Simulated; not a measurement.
**CH₆BN: geometry relaxation**

CH₆BN, computed with MP2/6-31G*, RHF.

The geometry comes from this level: PBE0-D4/def2-TZVP. Figures and captions count atoms from 1; the log counts them from 0 in places.

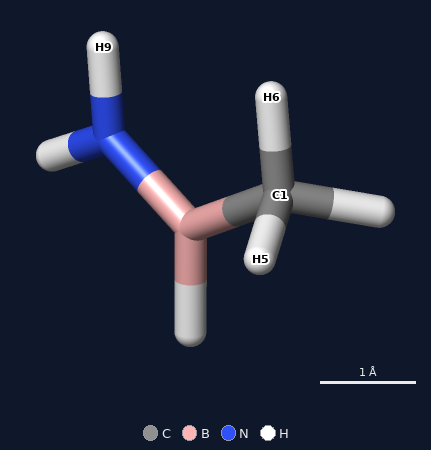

**Figure 1.** The starting structure (stick view, seen at a tilt; atoms are numbered from 1 in the order of the input). Bond lengths as drawn: B–C 1.57 Å, B–H 1.20 Å, B–N 1.39 Å, C–H 1.09 to 1.10 Å and H–N 1.01 Å.

**Input file**
```yaml
basis:
  gaussian:
    orbitals: "6-31G*"
crystal:
  periodic: [false, false, false]
  atoms:
    - {symbol: C, position_ang: [-0.665300, 0.757700, -0.590300]}
    - {symbol: B, position_ang: [0.459400, -0.282900, -0.256200]}
    - {symbol: "N", position_ang: [0.592800, -0.842800, 1.010700]}
    - {symbol: H, position_ang: [-1.291900, 0.390800, -1.410600]}
    - {symbol: H, position_ang: [-0.224600, 1.692200, -0.954300]}
    - {symbol: H, position_ang: [-1.319900, 0.998900, 0.252300]}
    - {symbol: H, position_ang: [1.248800, -0.632800, -1.092800]}
    - {symbol: H, position_ang: [1.306200, -1.511000, 1.244900]}
    - {symbol: H, position_ang: [-0.016800, -0.616400, 1.779200]}
correlation:
  method: mp2
relax:
  f_tol: 0.002
output: {orbitals: {seedname: orbitals}}
```

Launch command:
```bash
dft run molecule.yaml --threads 1 --pin off --max-ram 3480MiB --events-out events.jsonl --progress --plain --runs-dir runs
```

**Log**
```
The last accepted step is kept in runs//last_step.txt (removed where the run ends without a failure and the disk answers)
Functional definition: HF
  name "HF"
  exchange = exact_x
  correlation = 0
these checks for a lower state are left out or cut short: cluster_reference
692 factors; integrals over basis functions are off by at most 3.5e-4 eV
mean field evaluation 1: about -3277.6385 eV, gradient 3.1e1 eV
mean field evaluation 2: about -3277.6369 eV, gradient 3.1e1 eV
mean field evaluation 4: about -3279.9820 eV, gradient 2.8e0 eV
mean field evaluation 8: about -3280.0075 eV, gradient 2.2e-2 eV
mean field -3280.00748843 eV, -120.5380519308 hartree, gradient 5.4e-6 eV, S^2 0.000000; 0 other end points of the search recorded, 0 dependent functions left out
3 core orbitals not correlated: weight in the atoms' cores, before any rotation towards them, 1.000 or more for the frozen orbitals, at most 0.000 for the correlated occupied ones
reference -3280.00748843 eV, -120.5380519308 hartree; 9, 9 occupied and 45, 45 virtual orbitals, 692 factors
second order -10.13718686 eV of doubles, -0.00000000 eV of singles
the calculation of the forces begins
relax step   1: F+E_penalty+E_count = -3290.14467528 eV  Δ(F+E_penalty+E_count) = +0.000e0 eV  max|allowed force component| = 2.733e-1 eV/Å  Δτ_max = 0.0000 Å  (34 SCF iters, accepted)
these checks for a lower state are left out or cut short: starts, cluster_reference, orbital_swaps, neighbouring_geometries, increment
692 factors; integrals over basis functions are off by at most 3.6e-4 eV
mean field evaluation 16: about -3280.0053 eV, gradient 2.0e-6 eV
mean field -3280.00528413 eV, -120.5379709245 hartree, gradient 9.0e-6 eV, S^2 0.000000; 0 other end points of the search recorded, 0 dependent functions left out
3 core orbitals not correlated: weight in the atoms' cores, before any rotation towards them, 1.000 or more for the frozen orbitals, at most 0.000 for the correlated occupied ones
reference -3280.00528413 eV, -120.5379709245 hartree; 9, 9 occupied and 45, 45 virtual orbitals, 692 factors
second order -10.14314448 eV of doubles, -0.00000000 eV of singles
the calculation of the forces begins
relax step   2: F+E_penalty+E_count = -3290.14842862 eV  Δ(F+E_penalty+E_count) = -3.753e-3 eV  max|allowed force component| = 9.193e-2 eV/Å  Δτ_max = 0.0080 Å  (30 SCF iters, accepted)
these checks for a lower state are left out or cut short: starts, cluster_reference, orbital_swaps, neighbouring_geometries, increment
692 factors; integrals over basis functions are off by at most 3.6e-4 eV
mean field -3280.00406085 eV, -120.5379259696 hartree, gradient 9.1e-6 eV, S^2 0.000000; 0 other end points of the search recorded, 0 dependent functions left out
3 core orbitals not correlated: weight in the atoms' cores, before any rotation towards them, 1.000 or more for the frozen orbitals, at most 0.000 for the correlated occupied ones
reference -3280.00406085 eV, -120.5379259696 hartree; 9, 9 occupied and 45, 45 virtual orbitals, 692 factors
second order -10.14475996 eV of doubles, -0.00000000 eV of singles
the calculation of the forces begins
relax step   3: F+E_penalty+E_count = -3290.14882081 eV  Δ(F+E_penalty+E_count) = -3.922e-4 eV  max|allowed force component| = 6.706e-3 eV/Å  Δτ_max = 0.0035 Å  (31 SCF iters, accepted)
these checks for a lower state are left out or cut short: starts, cluster_reference, orbital_swaps, neighbouring_geometries, increment
692 factors; integrals over basis functions are off by at most 3.6e-4 eV
mean field evaluation 32: about -3280.0041 eV, gradient 2.7e-6 eV
mean field -3280.00409617 eV, -120.5379272675 hartree, gradient 2.7e-6 eV, S^2 0.000000; 0 other end points of the search recorded, 0 dependent functions left out
3 core orbitals not correlated: weight in the atoms' cores, before any rotation towards them, 1.000 or more for the frozen orbitals, at most 0.000 for the correlated occupied ones
reference -3280.00409617 eV, -120.5379272675 hartree; 9, 9 occupied and 45, 45 virtual orbitals, 692 factors
second order -10.14472854 eV of doubles, -0.00000000 eV of singles
the calculation of the forces begins
relax step   4: F+E_penalty+E_count = -3290.14882470 eV  Δ(F+E_penalty+E_count) = -3.894e-6 eV  max|allowed force component| = 3.496e-3 eV/Å  Δτ_max = 0.0019 Å  (26 SCF iters, accepted)
these checks for a lower state are left out or cut short: starts, cluster_reference, orbital_swaps, neighbouring_geometries, increment
692 factors; integrals over basis functions are off by at most 3.6e-4 eV
mean field -3280.00413343 eV, -120.5379286368 hartree, gradient 7.8e-6 eV, S^2 0.000000; 0 other end points of the search recorded, 0 dependent functions left out
3 core orbitals not correlated: weight in the atoms' cores, before any rotation towards them, 1.000 or more for the frozen orbitals, at most 0.000 for the correlated occupied ones
reference -3280.00413343 eV, -120.5379286368 hartree; 9, 9 occupied and 45, 45 virtual orbitals, 692 factors
second order -10.14469458 eV of doubles, -0.00000000 eV of singles
the calculation of the forces begins
relax step   5: F+E_penalty+E_count = -3290.14882800 eV  Δ(F+E_penalty+E_count) = -3.301e-6 eV  max|allowed force component| = 9.680e-4 eV/Å  Δτ_max = 0.0010 Å  (22 SCF iters, accepted)
```

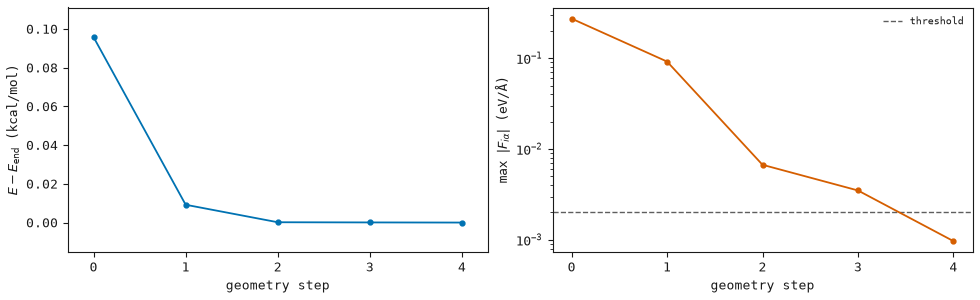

**Figure 2.** Progress of the relaxation, step by step (the first geometry is step 0 here and step 1 in the log). The largest move after the best rigid fit is that of H8, 0.010 Å. Largest moves by element: H 0.010 Å, B 0.008 Å, C 0.008 Å, N 0.004 Å. Among the contacts that change: C1–B2 1.568 → 1.578 Å, B2–N3 1.392 → 1.399 Å, N3–H8 1.005 → 1.010 Å. Over 4 geometry steps the energy falls by 0.10 kcal/mol. Largest force component: 0.27 eV/Å at the start, 0.00097 eV/Å at the end. (Atoms are counted from 1 in the order of the input.)

```
these checks for a lower state are left out or cut short: cluster_reference
692 factors; integrals over basis functions are off by at most 3.6e-4 eV
mean field -3280.00413343 eV, -120.5379286368 hartree, gradient 7.8e-6 eV, S^2 0.000000; 1 other end points of the search recorded, 0 dependent functions left out
3 core orbitals not correlated: weight in the atoms' cores, before any rotation towards them, 1.000 or more for the frozen orbitals, at most 0.000 for the correlated occupied ones
reference -3280.00413343 eV, -120.5379286368 hartree; 9, 9 occupied and 45, 45 virtual orbitals, 692 factors
second order -10.14469458 eV of doubles, -0.00000000 eV of singles
the calculation of the forces begins
Total energy: -3290.14882800 eV, -120.9107392862 hartree
Atom 0 at    -0.668034     0.761801    -0.596438 Å, force     0.000733    -0.000943     0.000405 eV/Å
Atom 1 at     0.464424    -0.285486    -0.261839 Å, force    -0.000683     0.000592     0.000473 eV/Å
Atom 2 at     0.594213    -0.844800     1.014067 Å, force     0.000964    -0.000751     0.000409 eV/Å
Atom 3 at    -1.299343     0.394299    -1.413005 Å, force    -0.000047     0.000291     0.000113 eV/Å
Atom 4 at    -0.228400     1.699833    -0.953035 Å, force    -0.000104    -0.000061     0.000227 eV/Å
Atom 5 at    -1.317136     0.994676     0.253678 Å, force    -0.000414     0.000250    -0.000088 eV/Å
Atom 6 at     1.253279    -0.636503    -1.095892 Å, force     0.000286    -0.000485    -0.000124 eV/Å
Atom 7 at     1.310324    -1.516749     1.252114 Å, force    -0.000437     0.000645    -0.000447 eV/Å
Atom 8 at    -0.020627    -0.613371     1.783251 Å, force    -0.000298     0.000463    -0.000968 eV/Å
Dipole moment:    -0.003266    -0.120534     0.346898 e Å
Checks for a lower state left out: cluster_reference
```

**Trajectory as extended XYZ (Å, eV, eV/Å), 5 frames, from step=1 to step=5**
```
9
Properties=species:S:1:pos:R:3:forces:R:3 step=1 energy=-3290.14468
C    -0.6653    0.7577   -0.5903   -0.1638   0.1738  -0.1195
B     0.4594   -0.2829   -0.2562    0.1726  -0.0428  -0.2733
N     0.5928   -0.8428    1.0107   -0.0111  -0.0286   0.1060
H    -1.2919    0.3908   -1.4106   -0.0200  -0.0201   0.0045
H    -0.2246    1.6922   -0.9543    0.0129   0.0189   0.0188
H    -1.3199    0.9989    0.2523   -0.0043  -0.0061   0.0277
H     1.2488   -0.6328   -1.0928   -0.0236   0.0134   0.0163
H     1.3062   -1.5110    1.2449    0.1851  -0.1689   0.0469
H    -0.0168   -0.6164    1.7792   -0.1479   0.0605   0.1726
9
Properties=species:S:1:pos:R:3:forces:R:3 step=2 energy=-3290.14843
C    -0.6672    0.7607   -0.5948   -0.0664   0.0680  -0.0381
B     0.4621   -0.2841   -0.2589    0.0702  -0.0262  -0.0919
N     0.5942   -0.8449    1.0137   -0.0070  -0.0131   0.0551
H    -1.2967    0.3928   -1.4128   -0.0001  -0.0061   0.0061
H    -0.2269    1.6973   -0.9546    0.0038  -0.0009   0.0078
H    -1.3191    0.9979    0.2516   -0.0007  -0.0035   0.0114
H     1.2507   -0.6338   -1.0949   -0.0078   0.0020   0.0115
H     1.3100   -1.5163    1.2496    0.0401  -0.0342   0.0056
H    -0.0184   -0.6158    1.7840   -0.0320   0.0140   0.0326
9
Properties=species:S:1:pos:R:3:forces:R:3 step=3 energy=-3290.14882
C    -0.6681    0.7620   -0.5962   -0.0042   0.0018  -0.0049
B     0.4640   -0.2854   -0.2614    0.0048   0.0004  -0.0008
N     0.5944   -0.8451    1.0142   -0.0016  -0.0018   0.0067
H    -1.2992    0.3939   -1.4129    0.0007   0.0018   0.0017
H    -0.2279    1.6995   -0.9538   -0.0009  -0.0022   0.0012
H    -1.3179    0.9963    0.2530    0.0030  -0.0028   0.0007
H     1.2529   -0.6360   -1.0958   -0.0019   0.0005   0.0025
H     1.3111   -1.5166    1.2520   -0.0012   0.0003  -0.0028
H    -0.0206   -0.6148    1.7838    0.0013   0.0021  -0.0043
9
Properties=species:S:1:pos:R:3:forces:R:3 step=4 energy=-3290.14883
C    -0.6681    0.7618   -0.5965    0.0025   0.0018   0.0006
B     0.4646   -0.2851   -0.2616   -0.0034  -0.0035  -0.0005
N     0.5943   -0.8449    1.0141    0.0013  -0.0001   0.0018
H    -1.2992    0.3941   -1.4132    0.0011   0.0000   0.0011
H    -0.2285    1.6998   -0.9531   -0.0012   0.0002   0.0001
H    -1.3175    0.9948    0.2534    0.0003  -0.0003  -0.0001
H     1.2533   -0.6362   -1.0958    0.0002  -0.0003   0.0005
H     1.3098   -1.5176    1.2518    0.0002   0.0027  -0.0007
H    -0.0200   -0.6130    1.7837   -0.0009  -0.0006  -0.0028
9
Properties=species:S:1:pos:R:3:forces:R:3 step=5 energy=-3290.14883
C    -0.6680    0.7618   -0.5964    0.0007  -0.0009   0.0004
B     0.4644   -0.2855   -0.2618   -0.0007   0.0006   0.0005
N     0.5942   -0.8448    1.0141    0.0010  -0.0008   0.0004
H    -1.2993    0.3943   -1.4130    0.0000   0.0003   0.0001
H    -0.2284    1.6998   -0.9530   -0.0001  -0.0001   0.0002
H    -1.3171    0.9947    0.2537   -0.0004   0.0003  -0.0001
H     1.2533   -0.6365   -1.0959    0.0003  -0.0005  -0.0001
H     1.3103   -1.5167    1.2521   -0.0004   0.0006  -0.0004
H    -0.0206   -0.6134    1.7833   -0.0003   0.0005  -0.0010
```

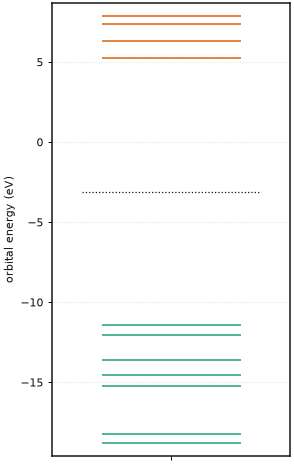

**Figure 3.** Orbital energies near the frontier (SCF reference); the dotted line parts filled from empty levels, and levels within 0.02 eV of each other stand side by side. Highest filled −11.45 eV, lowest empty 5.26 eV, 16.71 eV apart.

**Key numbers**

```csv
quantity,value
outcome,converged
total energy,−120.910739 hartree
SCF energy,−120.537929 hartree
MP2 energy,−120.910739 hartree
correlation energy,−0.372811 hartree
basis functions,57
largest force,0.001 eV/Å
SCF solution under orbital rotations,stable
HOMO of the SCF reference,−11.45 eV
LUMO of the SCF reference,5.26 eV
hardware,"1 thread of Arm Neoverse V1, 112 GiB of memory available, shared host"
wall time,7.8 s
peak memory,0.12 GiB
```
